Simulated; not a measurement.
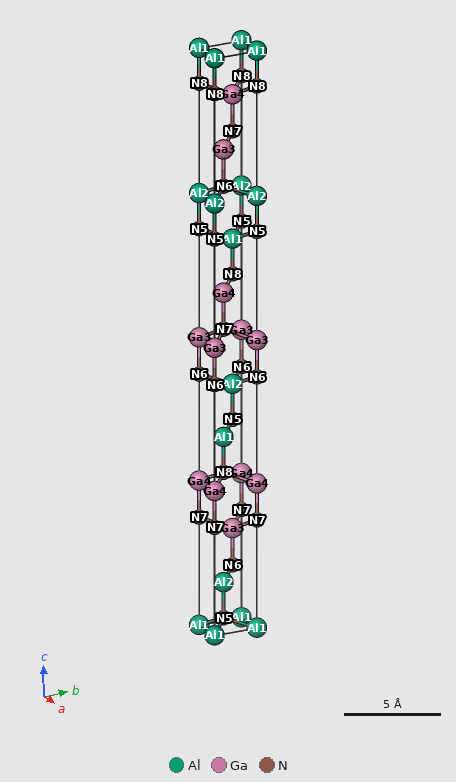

The structure (ball-and-stick view of the cell 3 times as large as that of the calculation, set on its symmetry axes, seen slightly off an axis; atoms are numbered from 1 in the order of the input). An atom can appear more than once, as a periodic image.

# Single-point calculation, with input and output: AlGaN2

System: AlGaN2 (R3m, 8 atoms in the cell).
Method: DFT, r2SCAN, plane waves, PAW.

The structure was built on a prototype by a generator; it need not be a known phase. The run did not end well. The geometry comes from this level: r2SCAN. Figures and captions count atoms from 1; the log counts them from 0 in places.

Input:
```yaml
crystal:
  lattice:
    - [1.5676403293, 0.9050775662, 10.2440188784]
    - [-1.5676403293, 0.9050775662, 10.2440188784]
    - [0.0, -1.8101551323, 10.2440188784]
  atoms:
    - { symbol: Al, position: [0.9991282451, -0.0008717549, -0.0008717549] }
    - { symbol: Al, position: [0.250854913, 0.250854913, 0.250854913] }
    - { symbol: Ga, position: [0.5009037555, 0.5009037555, 0.5009037555] }
    - { symbol: Ga, position: [0.7491502016, 0.7491502016, 0.7491502016] }
    - { symbol: "N", position: [0.3125143302, 0.3125143302, 0.3125143302] }
    - { symbol: "N", position: [0.564632738, 0.564632738, 0.564632738] }
    - { symbol: "N", position: [0.8124057378, 0.8124057378, 0.8124057378] }
    - { symbol: "N", position: [0.0604100786, 0.0604100786, 0.0604100786] }
kpoints:
  mp_grid: { grid: [8, 8, 8] }
hamiltonian:
  xc: r2scan
scf:
  occupations: { method: fixed }
dielectric: {}
```

Run on 4 threads of AMD EPYC (Zen 4), 16 GiB of memory available, shared host.

Run as:
```bash
dft run input.yaml --threads 4 --pin off --max-ram 6451MiB --backend cpu --events-out ev --progress --plain --runs-dir out
```

Output:
```
Engine: dft, x86_64-unknown-linux-gnu
Pseudopotentials: kind: paw
Pseudopotential: Al, paw, valence charge 3, recommended cutoff 500 eV (meta_gga), Al.paw
Pseudopotential: Ga, paw, valence charge 13, recommended cutoff 500 eV (meta_gga), Ga.paw
Pseudopotential: N, paw, valence charge 5, recommended cutoff 500 eV (meta_gga), N.paw
Functional definition: r2SCAN
  parameter k0 = 0.174
  parameter k1 = 0.065
  parameter a1 = 4.9479
  exchange = r2scan_x(k0 = k0, k1 = k1, a1 = a1)
  correlation = r2scan_c
Crystal: 8 atoms, lattice volume = 87.208 Å³
Basis set: ecut = 500 eV, 2227 PW (Γ), exchange–correlation on 320×320×320 points (64 copies of the dense FFT grid, shifted against one another)
Bands: 34, of which v1, the nominal top of the filled ones, is band 26 counted from 1 (25 counted from 0)
Symmetry: 6 space group operations
k-points: 150 of 512 (irreducible under 2 space group operations, time reversal used)
Non-local potential: Al, projectors of the file, l = 0: 2, l = 1: 2, l = 2: 1
Non-local potential: Ga, projectors of the file, l = 0: 2, l = 1: 2, l = 2: 3, l = 3: 1
Non-local potential: N, projectors of the file, l = 0: 2, l = 1: 2, l = 2: 1
PAW form: soft (Blöchl's): semilocal exchange-correlation on the pseudo side does not see the compensation charge
PAW frozen core: Al, regenerated for the run's functional (the file was generated under x = pbe(κ = 0.804, μ = 0.2195149727645171), c = pbe(β = 0.06672455060314922))
PAW frozen core: Ga, regenerated for the run's functional (the file was generated under x = pbe(κ = 0.804, μ = 0.2195149727645171), c = pbe(β = 0.06672455060314922))
PAW frozen core: N, regenerated for the run's functional (the file was generated under x = pbe(κ = 0.804, μ = 0.2195149727645171), c = pbe(β = 0.06672455060314922))
PAW one-centre angular grid: Al, 302 points (default); XC on 160 Gauss nodes
PAW one-centre angular grid: Ga, 590 points (default); XC on 160 Gauss nodes
PAW one-centre angular grid: N, 302 points (default); XC on 160 Gauss nodes
Initial density: superposition of atomic densities (neutral atoms: chi_scale 0, normalization atom), corrected by the library's trained network
Initial wavefunctions: pseudopotential atomic-orbital guess
Functional: x = r2scan, c = r2scan; τ floored in thin density (d = 2e-4 eV/Å³)
SCF iter   1: F=—  HF=-10209.375713 eV  |F-HF|=—  |Δ(HF+E_count)|=         —  Δρ=1.00e-2  dr2=6.24e-2  dr2_τ=4.97e-1  ethr=1.77e-3  ⟨swp⟩=4.4  Hψ=19117  notcnv=0  defer=830
preconditioner: auto → Resta (q_TF=auto, 2.503 Å⁻¹)  ε∞=3.9  [insulator: Δε(μ)=3.086 eV  Ē_g=16.769 eV  n_scr=26 (ndim 8)  ℏωp=28.7 eV  f_vac=0.000  ε∞_Penn≈3.9]
SCF iter   2: F=—  HF=-10209.577539 eV  |F-HF|=—  |Δ(HF+E_count)|=   2.02e-1  Δρ=5.44e-3  dr2=2.18e-2  dr2_τ=3.73e-4  ethr=1.20e-4  ⟨swp⟩=3.0  Hψ=10835  notcnv=0  defer=898
SCF iter   3: F=—  HF=-10209.574852 eV  |F-HF|=—  |Δ(HF+E_count)|=   2.69e-3  Δρ=3.08e-3  dr2=4.34e-3  dr2_τ=2.85e-4  ethr=4.19e-5  ⟨swp⟩=3.0  Hψ=8574  notcnv=0  defer=898
SCF iter   4: F=—  HF=-10209.574337 eV  |F-HF|=—  |Δ(HF+E_count)|=   5.15e-4  Δρ=4.35e-4  dr2=1.39e-4  dr2_τ=4.32e-5  ethr=8.35e-6  ⟨swp⟩=3.0  Hψ=8809  notcnv=0  defer=900
SCF iter   5: F=—  HF=-10209.574363 eV  |F-HF|=—  |Δ(HF+E_count)|=   2.62e-5  Δρ=1.65e-4  dr2=1.79e-5  dr2_τ=1.70e-6  ethr=2.67e-7  ⟨swp⟩=2.7  Hψ=7970  notcnv=0  defer=826
SCF iter   6: F=—  HF=-10209.574370 eV  |F-HF|=—  |Δ(HF+E_count)|=   7.20e-6  Δρ=6.42e-5  dr2=3.65e-6  dr2_τ=6.34e-7  ethr=3.44e-8  ⟨swp⟩=2.0  Hψ=8114  notcnv=0  defer=563
SCF iter   7: F=—  HF=-10209.574298 eV  |F-HF|=—  |Δ(HF+E_count)|=   7.18e-5  Δρ=1.37e-5  dr2=1.46e-7  dr2_τ=1.75e-8  ethr=7.02e-9  ⟨swp⟩=2.0  Hψ=8184  notcnv=0  defer=522
SCF iter   8: F=—  HF=-10209.574298 eV  |F-HF|=—  |Δ(HF+E_count)|=   5.70e-8  Δρ=4.57e-6  dr2=1.83e-8  dr2_τ=1.55e-9  ethr=2.81e-10  ⟨swp⟩=2.0  Hψ=8281  notcnv=0  defer=522
SCF iter   9: F=—  HF=-10209.574298 eV  |F-HF|=—  |Δ(HF+E_count)|=   2.36e-9  Δρ=2.03e-6  dr2=3.32e-9  dr2_τ=5.39e-10  ethr=3.52e-11  ⟨swp⟩=2.0  Hψ=8359  notcnv=0  defer=522
SCF iter  10: F=—  HF=-10209.574298 eV  |F-HF|=—  |Δ(HF+E_count)|=  3.47e-10  Δρ=8.20e-7  dr2=4.73e-10  dr2_τ=8.85e-11  ethr=6.38e-12  ⟨swp⟩=2.0  Hψ=8244  notcnv=0  defer=522
SCF iter  11: F=-10209.574298 eV  HF=-10209.574298 eV  |F-HF|=0.00e0  |Δ(HF+E_count)|=  2.04e-10  Δρ=1.81e-7  dr2=1.69e-11  dr2_τ=9.17e-13  ethr=1.00e-12  ⟨swp⟩=11.3  Hψ=21962  notcnv=0
SCF 1 converged in 11 iterations: F = -10209.574298 eV  dr2 = 1.69e-11
  greatest PAW one-centre occupation: 0.995 electrons in one spin orbital (limit 2), on the Ga atom at site 2 (counted from 0), in its partial waves of l = 2
```

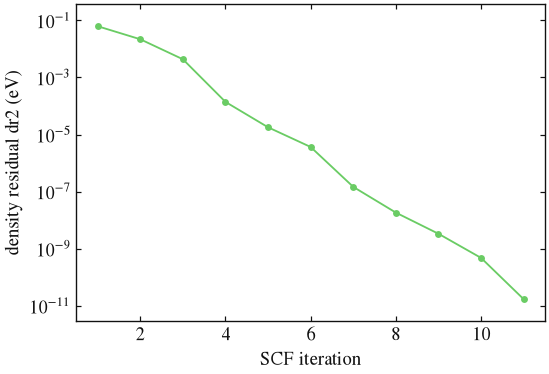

Convergence of the self-consistent field: density residual dr2 against the SCF iteration. The run ended after 11 iterations.

```
NSCF: frozen V_eff on 5 k-points
DFPT response loops at Γ: preconditioner auto → Resta (q_TF=auto, 2.503 Å⁻¹)  ε∞=4.4 (no band partly filled); β = 1.00, the filter's whole step (`scf.mixing.beta` (0.50) is not read by the response loops at its default; to damp them type it under 1.00, their step now; it binds the ground state too); Broyden in place of MSR1
```

What the run reported:

```json
{"quantity": "outcome", "value": "stopped at the time limit"}
{"quantity": "space group (tolerance 0.01 Å)", "value": "R3m (160)"}
{"quantity": "wall time", "value": "4.6 min (CPU time 17 min)"}
{"quantity": "peak memory", "value": "6.2 GiB"}
```

What went wrong:

The run was cut off by its time limit, so the output is incomplete.
